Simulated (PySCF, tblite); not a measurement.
**C8H8Ge: geometry, infrared bands and NMR shifts**

Aim: predict the infrared bands and NMR shifts of C8H8Ge (`C#C/C=C\C#C[C](=C)[GeH3]`).

Computed with tblite 0.8.0 and PySCF 2.14.0, with density-fitted response routines of our own, on a single molecule in the gas phase. Atoms count from 0, in the outputs and in this text.

## Step 1: The molecule as given

17 atoms, charge 0, multiplicity 1; geometry from: force field or distance geometry start.

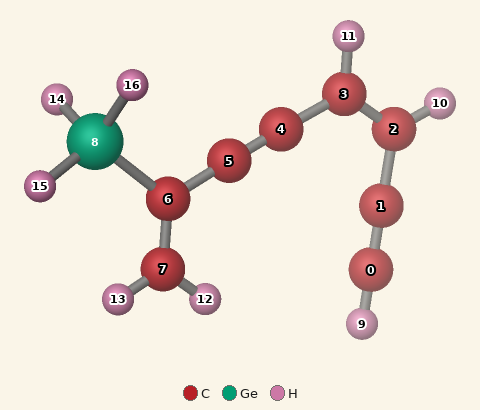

As it starts; carbon red, germanium teal, hydrogen pink, atoms numbered; sticks join atoms by distance.

## Step 2: Relaxing the molecule with GFN2-xTB

Job settings and geometry (Å):

```
{"job": {"kind": "relax", "xc": "GFN2-xTB", "basis": "xTB"}, "charge": 0, "multiplicity": 1}
C      3.120200     0.684500    -1.245100
C      2.750500    -0.468200    -1.086800
C      2.341200    -1.850200    -0.873900
C      1.107900    -2.004300    -0.409400
C      0.261300    -0.869100    -0.097200
C     -0.433200     0.101500     0.138500
C     -1.225700     1.265300     0.422000
C     -0.783400     2.483100     0.141200
Ge    -2.935900     0.939000     1.240300
H      3.426400     1.663700    -1.383200
H      2.959400    -2.673800    -1.100400
H      0.698400    -3.000500    -0.216200
H      0.186900     2.618600    -0.315600
H     -1.355500     3.375200     0.332500
H     -2.663600     0.501900     2.706500
H     -3.862300     2.174200     1.220200
H     -3.599700    -0.279700     0.516700
```

The run is started by

```bash
OMP_NUM_THREADS=1 python probes_run.py task.json out
```

One launch serves the whole session: the jobs run in the order shown.

What it wrote:

```text
step      E/eV     max force
  0    -623.59818    2.738
  1    -623.68730    4.507
  2    -623.74877    3.120
  3    -623.82825    0.709
  4    -623.85045    0.989
  5    -623.86994    1.204
  6    -623.88424    0.342
  7    -623.88904    0.233
  8    -623.89243    0.270
  9    -623.89453    0.147
 10    -623.89656    0.154
 11    -623.89817    0.133
 12    -623.89944    0.107
 13    -623.90043    0.076
 14    -623.90139    0.087
 15    -623.90240    0.088
 16    -623.90327    0.071
 17    -623.90388    0.051
 18    -623.90435    0.068
 19    -623.90492    0.071
 20    -623.90569    0.082
 21    -623.90649    0.080
 22    -623.90708    0.050
 23    -623.90750    0.055
 24    -623.90802    0.062
 25    -623.90892    0.085
 26    -623.91013    0.100
 27    -623.91110    0.074
 28    -623.91157    0.040
 29    -623.91186    0.044
 30    -623.91225    0.057
 31    -623.91288    0.087
 32    -623.91368    0.084
 33    -623.91443    0.089
 34    -623.91511    0.086
 35    -623.91585    0.079
 36    -623.91677    0.085
 37    -623.91770    0.101
 38    -623.91843    0.100
 39    -623.91899    0.053
 40    -623.91946    0.059
 41    -623.91993    0.089
 42    -623.92041    0.069
 43    -623.92078    0.084
 44    -623.92108    0.056
 45    -623.92134    0.050
 46    -623.92153    0.068
 47    -623.92164    0.040
 48    -623.92173    0.028
 49    -623.92180    0.029
 50    -623.92190    0.057
 51    -623.92204    0.066
 52    -623.92218    0.046
 53    -623.92228    0.028
 54    -623.92235    0.024
 55    -623.92241    0.037
 56    -623.92250    0.044
 57    -623.92265    0.042
 58    -623.92287    0.044
 59    -623.92321    0.060
 60    -623.92367    0.069
 61    -623.92420    0.077
 62    -623.92464    0.057
 63    -623.92493    0.039
 64    -623.92510    0.032
 65    -623.92524    0.031
 66    -623.92538    0.034
 67    -623.92551    0.029
 68    -623.92564    0.029
 69    -623.92578    0.033
 70    -623.92597    0.046
 71    -623.92619    0.046
 72    -623.92638    0.028
 73    -623.92652    0.025
 74    -623.92665    0.036
 75    -623.92680    0.040
 76    -623.92699    0.062
 77    -623.92716    0.031
 78    -623.92730    0.026
 79    -623.92741    0.040
 80    -623.92751    0.039
 81    -623.92759    0.024
 82    -623.92762    0.010
 83    -623.92764    0.009
```

Step by step: (not every step is listed)

```
step  energy from step 0 (eV)  largest force (eV/Å)
   0                   0.0000                2.7376
   1                  -0.0891                4.5066
   2                  -0.1506                3.1205
   3                  -0.2301                0.7093
   4                  -0.2523                0.9888
   5                  -0.2718                1.2042
   6                  -0.2861                0.3425
   7                  -0.2909                0.2331
   8                  -0.2943                0.2704
  15                  -0.3042                0.0883
  22                  -0.3089                0.0504
  29                  -0.3137                0.0440
  36                  -0.3186                0.0851
  43                  -0.3226                0.0838
  50                  -0.3237                0.0566
  57                  -0.3245                0.0416
  64                  -0.3269                0.0322
  71                  -0.3280                0.0462
  78                  -0.3291                0.0265
  79                  -0.3292                0.0400
  80                  -0.3293                0.0390
  81                  -0.3294                0.0235
  82                  -0.3294                0.0100
  83                  -0.3295                0.0093
```

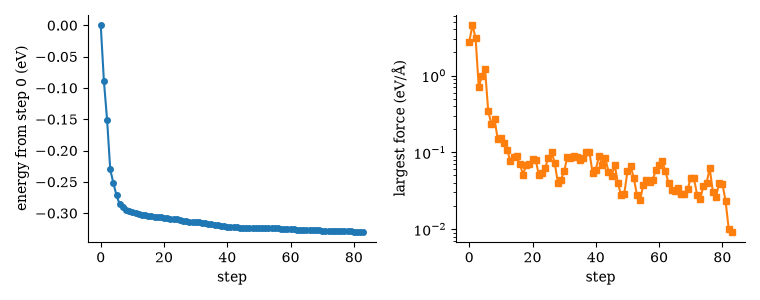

Energy and force, step by step.

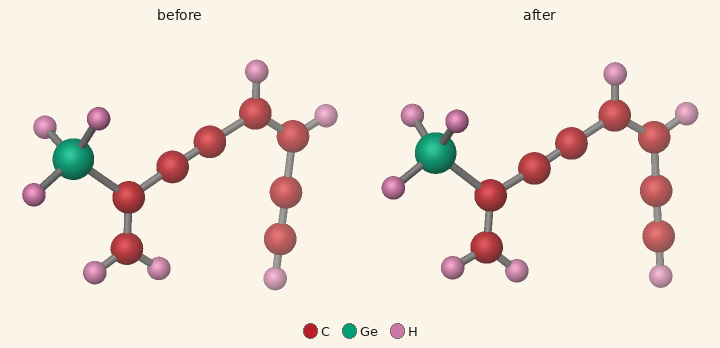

The geometry before (left) and after (right).

Close pairs (by a distance rule), those that changed most:

```
   bond  before (Å)  after (Å)  change (Å)
Ge8–H16       1.565      1.495      -0.070
Ge8–H14       1.554      1.496      -0.058
  C1–C2       1.457      1.404      -0.053
  C3–C4       1.450      1.400      -0.050
Ge8–H15       1.544      1.496      -0.048
 C6–Ge8       1.924      1.962      +0.038
  C5–C6       1.436      1.404      -0.032
 C2–H10       1.054      1.083      +0.028
```

The final coordinates are the input of the step that follows.

## Step 3: Vibrational analysis with GFN2-xTB

Job settings and geometry (Å):

```
{"job": {"kind": "ir", "xc": "GFN2-xTB", "basis": "xTB"}, "charge": 0, "multiplicity": 1}
C      3.481468     0.507704    -1.391726
C      2.939955    -0.534401    -1.134560
C      2.326987    -1.764055    -0.843636
C      1.078701    -1.872230    -0.353292
C      0.257642    -0.771891    -0.080172
C     -0.437857     0.193453     0.146661
C     -1.284176     1.276634     0.432748
C     -0.938616     2.532540     0.133910
Ge    -2.995060     0.849824     1.292208
H      3.948414     1.419337    -1.617522
H      2.919356    -2.649431    -1.037067
H      0.657641    -2.848907    -0.148122
H     -0.000029     2.769097    -0.343447
H     -1.595368     3.357578     0.360888
H     -2.784983     0.223788     2.634054
H     -3.800366     2.098607     1.463333
H     -3.780709    -0.126155     0.475832
```

What it wrote:

```text
mode    cm-1     km/mol
  1       9.7      0.07
  2      45.0      0.11
  3      70.6      0.01
  4      75.3      0.03
  5     112.1      0.76
  6     174.4      0.39
  7     213.1      0.42
  8     238.3      1.06
  9     302.2      2.29
 10     356.5      6.29
 11     359.3     11.10
 12     363.6      4.14
 13     475.8     33.99
 14     486.1      5.62
 15     552.8     36.51
 16     556.5     82.03
 17     602.0      9.56
 18     631.4     31.51
 19     697.7      6.62
 20     701.7     13.53
 21     770.2    542.85
 22     777.0      6.22
 23     807.9     17.74
 24     838.2    104.17
 25     865.1    108.28
 26     877.9     21.17
 27     880.4     11.51
 28     990.0      2.56
 29    1065.7      0.16
 30    1180.9      0.08
 31    1232.8      2.77
 32    1352.0      1.43
 33    1401.7      0.75
 34    1586.2      0.71
 35    1621.7      1.39
 36    1977.9    181.84
 37    2067.8    470.02
 38    2071.3    434.29
 39    2238.3      1.00
 40    2289.7      4.24
 41    3037.2     11.97
 42    3050.3     54.92
 43    3070.8     18.14
 44    3099.2     38.74
 45    3396.6      3.41
```

Which atoms move in the most intense modes:

| cm⁻¹ | km/mol | atoms |
| --- | --- | --- |
| 556 | 82.0 | C6 36 %, H14 22 %, H16 21 % |
| 770 | 542.9 | H15 38 %, H16 30 %, H14 29 % |
| 838 | 104.2 | H15 54 %, H16 23 %, H14 22 % |
| 865 | 108.3 | H14 45 %, H16 44 % |
| 1978 | 181.8 | H15 39 %, H14 31 %, H16 30 % |
| 2068 | 470.0 | H14 56 %, H16 41 % |
| 2071 | 434.3 | H15 59 %, H16 28 %, H14 12 % |
| 3050 | 54.9 | H10 72 %, H11 20 % |

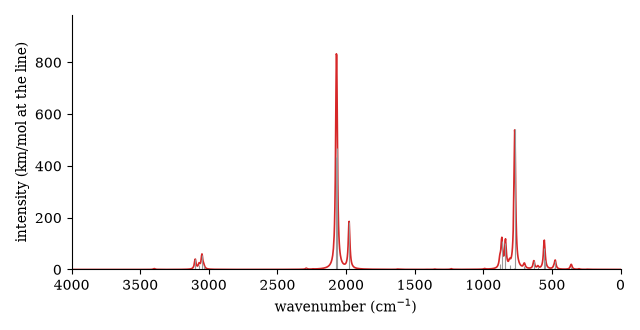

The infrared spectrum from these modes, unscaled. Lines are broadened to a width of 14 cm⁻¹ (Lorentzian).

## Step 4: Shielding tensors: PBE0/pcSseg-1

The job, as its differences from that of step 3:

```diff
@@ -1,2 +1,2 @@
-{"job": {"kind": "ir", "xc": "GFN2-xTB", "basis": "xTB"}, "charge": 0, "multiplicity": 1}
+{"job": {"kind": "nmr", "xc": "PBE0", "basis": "pcSseg-1"}, "charge": 0, "multiplicity": 1}
 C      3.481468     0.507704    -1.391726
```

With the program's defaults for keys left out, this is: GIAO PBE0/pcSseg-1 NMR shielding, non-relativistic, gas phase.

What it wrote:

```text
coarse grid: 68632 points
cycle   1  E = -2385.5038697527  dE =  6.882e-01  |g| = 9.179e-01  |ddm| = 4.443e+00
cycle   2  E = -2385.4986195969  dE =  5.250e-03  |g| = 8.866e-01  |ddm| = 1.273e+00
cycle   3  E = -2385.5809659850  dE = -8.235e-02  |g| = 1.111e-01  |ddm| = 7.000e-01
cycle   4  E = -2385.5810859502  dE = -1.200e-04  |g| = 9.099e-02  |ddm| = 1.477e-01
cycle   5  E = -2385.5832881267  dE = -2.202e-03  |g| = 1.779e-02  |ddm| = 7.931e-02
cycle   6  E = -2385.5833580136  dE = -6.989e-05  |g| = 3.884e-03  |ddm| = 1.735e-02
cycle   7  E = -2385.5833612200  dE = -3.206e-06  |g| = 1.826e-03  |ddm| = 4.683e-03
final grid: 145680 points
cycle   8  E = -2385.5833624552  dE =  1.773e-06  |g| = 3.163e-03  |ddm| = 5.710e-03
cycle   9  E = -2385.5833559082  dE =  6.547e-06  |g| = 5.880e-03  |ddm| = 7.241e-03
cycle  10  E = -2385.5833650517  dE = -9.143e-06  |g| = 5.900e-04  |ddm| = 4.706e-03
cycle  11  E = -2385.5833651391  dE = -8.735e-08  |g| = 7.748e-05  |ddm| = 4.740e-04
cycle  12  E = -2385.5833651405  dE = -1.468e-09  |g| = 2.552e-05  |ddm| = 8.245e-05
cycle  13  E = -2385.5833651407  dE = -1.464e-10  |g| = 6.410e-06  |ddm| = 2.461e-05
converged SCF energy = -2385.5833651407

GIAO shielding tensors (ppm)
atom      isotropic    diamagn.    paramagn.     s11        s22        s33       span
  0 C       87.205     262.990    -175.785     34.399     47.098    180.118    145.719
  1 C      100.722     254.547    -153.825      0.072      5.552    296.542    296.471
  2 C       60.136     257.079    -196.943    -51.538     72.913    159.035    210.573
  3 C       56.570     262.525    -205.955    -60.588     70.011    160.288    220.876
  4 C       85.125     255.792    -170.666     19.384     25.996    209.996    190.611
  5 C       76.651     250.942    -174.291      0.957     17.864    211.133    210.176
  6 C       55.220     270.658    -215.438    -49.647     47.275    168.034    217.681
  7 C       37.714     253.409    -215.694    -85.670     47.802    151.011    236.682
  8 Ge    1543.405    2753.032   -1209.626   1434.317   1512.695   1683.204    248.887
  9 H       28.307      36.112      -7.805     24.606     25.674     34.640     10.033
 10 H       25.703      26.677      -0.974     22.849     26.184     28.076      5.227
 11 H       25.371      31.395      -6.024     22.503     25.450     28.161      5.659
 12 H       24.938      33.496      -8.557     21.760     23.661     29.395      7.636
 13 H       25.396      30.674      -5.278     21.699     23.817     30.671      8.972
 14 H       27.659      28.060      -0.402     21.308     23.056     38.612     17.304
 15 H       27.838      28.365      -0.527     21.158     23.070     39.284     18.126
 16 H       27.678      28.025      -0.346     21.246     23.173     38.616     17.371
```

Wall time 76 s (1 thread of Arm Neoverse N1, shared host); peak memory 1.1 GiB.

The references, computed at this level on geometries of the same kind, shield at (ppm): 1H TMS 31.72, 13C TMS 186.9, 73Ge GeMe4 1331. Their shielding less the atom's gives the shift. The references are single molecules in the gas phase. Atoms listed in one row are averaged.

```
        atoms                           environment  σ (ppm)  δ (ppm)
           C7                  terminal =CH2 carbon     37.7    149.2
           C6       fully substituted alkene carbon     55.2    131.7
           C3                             alkene CH     56.6    130.4
           C2                             alkene CH     60.1    126.8
           C5                         alkyne carbon     76.7    110.3
           C4                         alkyne carbon     85.1    101.8
           C0                terminal alkyne carbon     87.2     99.7
           C1                         alkyne carbon    100.7     86.2
          H12    hydrogen on a terminal =CH2 carbon    24.94     6.78
          H11              hydrogen on an alkene CH    25.37     6.35
          H13    hydrogen on a terminal =CH2 carbon    25.40     6.32
          H10              hydrogen on an alkene CH    25.70     6.01
H14, H15, H16   hydrogen on a germanium bonded to C    27.72     3.99
           H9  hydrogen on a terminal alkyne carbon    28.31     3.41
          Ge8            germanium bonded to C, 3 H     1543     -212
```

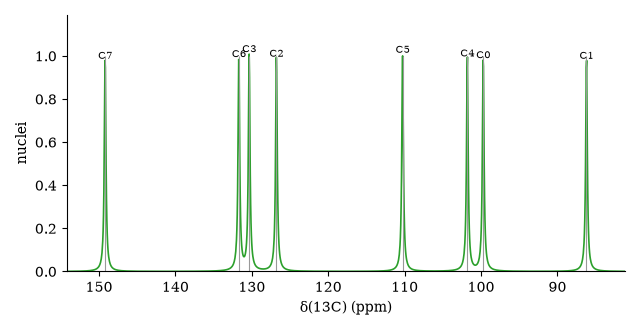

13C lines at the computed shifts, without couplings. Lines are broadened to a width of 0.25 ppm (Lorentzian).

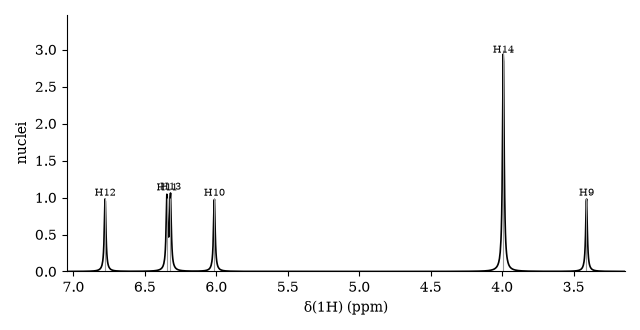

1H lines at the computed shifts, without couplings. Lines are broadened to a width of 0.01 ppm (Lorentzian).

The run also stored atomic charges by several schemes (e):

```
atoms  Mulliken    IAO  Hirshfeld  ESP fit
   C0     -0.37  -0.22      -0.10    -0.47
   C1      0.32  -0.02      -0.04     0.14
   C2     -0.14  -0.15      -0.03    -0.16
   C3     -0.22  -0.14      -0.03    -0.19
   C4      0.06  -0.05      -0.05     0.06
   C5      0.24  -0.03      -0.04    -0.16
   C6     -0.75  -0.23      -0.07     0.08
   C7     -0.04  -0.27      -0.07    -0.39
  Ge8      0.40   0.51       0.31     0.18
```

Mulliken charges:

C0 -0.37; C1 0.32; C2 -0.14; C3 -0.22; C4 0.06; C5 0.24; C6 -0.75; C7 -0.04; Ge8 0.40; H9 0.05; H10 0.13; H11 0.13; H12 0.13; H13 0.12; H14 -0.01; H15 -0.03; H16 -0.01

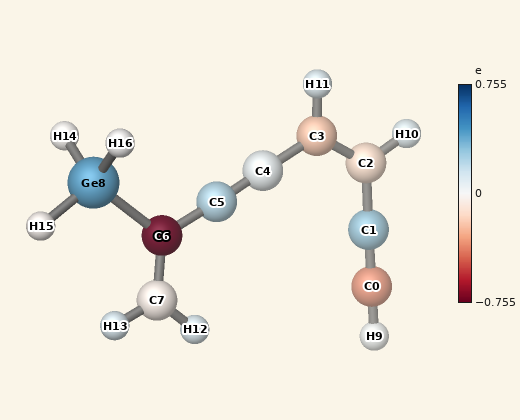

Mulliken charges, as colours on the atoms.

Mayer bond orders: C0–C1 2.35, C1–C2 1.11, C2–C3 1.76, C3–C4 1.20, C4–C5 2.03, C5–C6 1.09, C6–C7 1.90, C6–Ge8 0.82.

## Step 5: Summary of results

| quantity | value |
| --- | --- |
| strongest single infrared mode (GFN2-xTB) | 770 cm⁻¹, 543 km/mol |
| zero-point energy (GFN2-xTB) | 70.9 kcal/mol |
| 13C shifts against TMS (PBE0/pcSseg-1) | 149.2, 131.7, 130.4, 126.8, 110.3, 101.8, 99.7, 86.2 ppm |
| 1H shifts against TMS (PBE0/pcSseg-1, means over atoms taken as alike) | 6.78, 6.35, 6.32, 6.01, 3.99, 3.41 ppm |
| 73Ge shifts against GeMe4 (PBE0/pcSseg-1) | -212 ppm |

Relaxing lowered the energy by 0.329 eV in 83 steps; the close pair that moved most is Ge8–H16, from 1.565 to 1.495 Å. No mode is imaginary among the 45: a minimum at this level. The strongest single mode, at 770 cm⁻¹, has its largest shares on H15, H16 and H14 (the list is cut at 3 atoms). GFN2-xTB is a fitted tight-binding method: band positions and strengths are rough. Its intensities can rank the bands wrongly. The most deshielded carbon is C7 (terminal =CH2 carbon), at 149.2 ppm: an sp2 carbon of a C=C bond. At PBE0/pcSseg-1: Shielding is most anisotropic at C1 (span 296 ppm, paramagnetic term -154 ppm). Spin-orbit coupling is left out, which matters for shieldings and couplings at and beside the heavy atoms.
